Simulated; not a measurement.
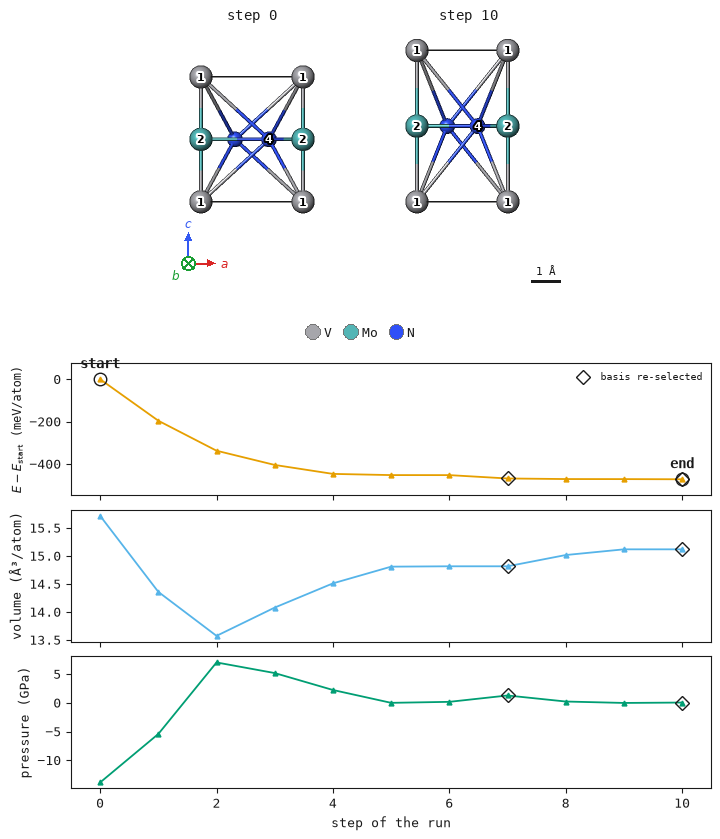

First and last geometry of a relaxation of solid VMoN2 (a generated structure, set up in P6/mmm) (coarse preliminary run), with the history of the run. A ball-and-stick model of the cell of the calculation, seen along the b axis.

Level of theory: DFT PBE, scalar-relativistic, plane waves, PAW.

Input
```yaml
crystal:
  lattice:
    - [4.09250798, 0.0, 0.0]
    - [-2.04625399, 3.54421587, 0.0]
    - [0.0, 0.0, 4.33409731]
  atoms:
    - { symbol: V, position: [0.0, 0.0, 0.0], spin: 2.0 }
    - { symbol: Mo, position: [0.0, 0.0, 0.5], spin: 1.0 }
    - { symbol: "N", position: [0.33333333, 0.66666667, 0.5] }
    - { symbol: "N", position: [0.66666667, 0.33333333, 0.5] }
basis:
  ecutwfc: 420
kpoints:
  mp_grid: { grid: [6, 6, 4] }
hamiltonian:
  xc: pbe
scf:
  occupations: { method: gaussian, width: 0.1 }
  lower_state_search: "off"
output:
  forces: true
  stress: true
  eigenvalues: true
  populations: true
magnetization:
  spin_polarized: true
relax:
  adjacent_minimum: "off"
  f_tol: 0.04
  max_steps: 70
  cell: { stress_tol: 0.4 }
```

Command:
```bash
dft run input.yaml --threads 1 --pin off --max-ram 2560MiB --backend cpu --events-out ev --progress --plain --runs-dir out
```

Read the history and describe the run.

It converged. Over 8 accepted moves (10 points after the start) the energy falls by 472 meV per atom. All forces vanish by symmetry, so only the cell relaxes. The pressure goes from −13.86 to 0.05 GPa. At 2 points the geometry stayed and the basis and grid were re-selected for the new cell (energy shift of 15.8 meV per atom at most each time). The atoms keep their places relative to the cell (all moves are under 0.005 Å). The drawn cell changes as follows: a = b 4.093 → 3.645 Å (−10.9 %), c 4.334 → 5.254 Å (+21.2 %); the volume changes by −3.8 %. Near-neighbour distances that change, for instance: V1–Mo2 2.167 → 2.627 Å, Mo2–N3 2.363 → 2.105 Å, V1–N3 3.206 → 3.366 Å. The space group stays P6/mmm (No. 191). The program noted that the starting moments weren't kept. The run may lie on a higher electronic state than the lowest, so the end point isn't shown to be the ground-state structure. The run took 3.1 min on 1 thread of Intel(R) Xeon(R) Processor @ 2.50GHz (Skylake/Cascade Lake), with other jobs on the host, peak memory 0.51 GiB.

```json
{"step": "0", "E − E(0), meV/atom": "0.00", "pressure, GPa": "-13.86", "volume, Å³/atom": "15.716", "note": ""}
{"step": "1", "E − E(0), meV/atom": "-195.79", "pressure, GPa": "-5.42", "volume, Å³/atom": "14.358", "note": ""}
{"step": "2", "E − E(0), meV/atom": "-337.38", "pressure, GPa": "7.03", "volume, Å³/atom": "13.573", "note": ""}
{"step": "3", "E − E(0), meV/atom": "-404.60", "pressure, GPa": "5.18", "volume, Å³/atom": "14.078", "note": ""}
{"step": "4", "E − E(0), meV/atom": "-446.80", "pressure, GPa": "2.23", "volume, Å³/atom": "14.510", "note": ""}
{"step": "5", "E − E(0), meV/atom": "-452.47", "pressure, GPa": "0.00", "volume, Å³/atom": "14.809", "note": ""}
{"step": "6", "E − E(0), meV/atom": "-452.60", "pressure, GPa": "0.17", "volume, Å³/atom": "14.815", "note": ""}
{"step": "7", "E − E(0), meV/atom": "-468.42", "pressure, GPa": "1.28", "volume, Å³/atom": "14.815", "note": "same geometry, new basis"}
{"step": "8", "E − E(0), meV/atom": "-471.17", "pressure, GPa": "0.23", "volume, Å³/atom": "15.016", "note": ""}
{"step": "9", "E − E(0), meV/atom": "-471.44", "pressure, GPa": "-0.02", "volume, Å³/atom": "15.118", "note": ""}
{"step": "10", "E − E(0), meV/atom": "-472.20", "pressure, GPa": "0.05", "volume, Å³/atom": "15.118", "note": "same geometry, new basis"}
```
